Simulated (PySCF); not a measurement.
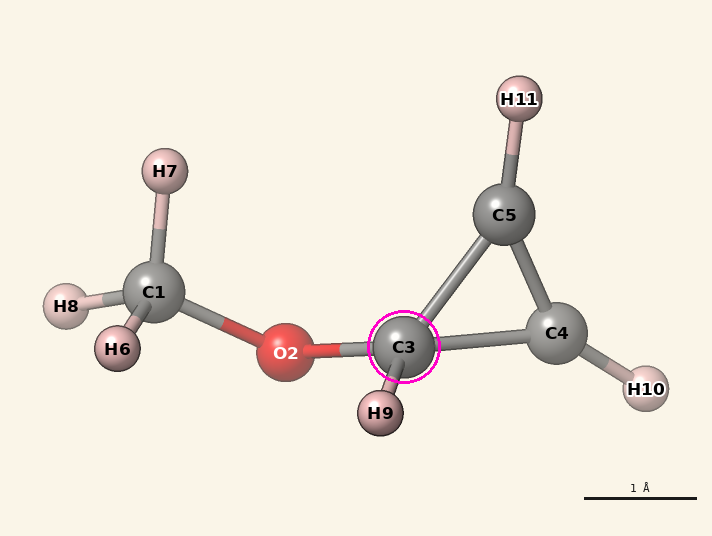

Orthographic view. Atoms fade into the background with distance from the viewer. The geometry was computed by an optimisation with PBE0-D3(BJ)/def2-SVP. No frequency run is at hand to confirm it as a minimum.

Which atoms are bonded to the circled atom?

The circled atom is C3; it is bonded to O2, C4, C5, H9.

Of O2 and C3, which is nearer the viewer?

C3; the bond to O2 points away from the viewer, so it looks shorter than its 1.39 Å.

What is the shortest path along bonds from the circled atom to H7?

C3–O2–C1–H7, 3 bonds; through space the two are 2.66 Å apart.

The PBE0-D3(BJ)/def2-SVP geometry optimisation behind this (11 atoms in its input) took 25 s (wall time) on one thread (processor not recorded).
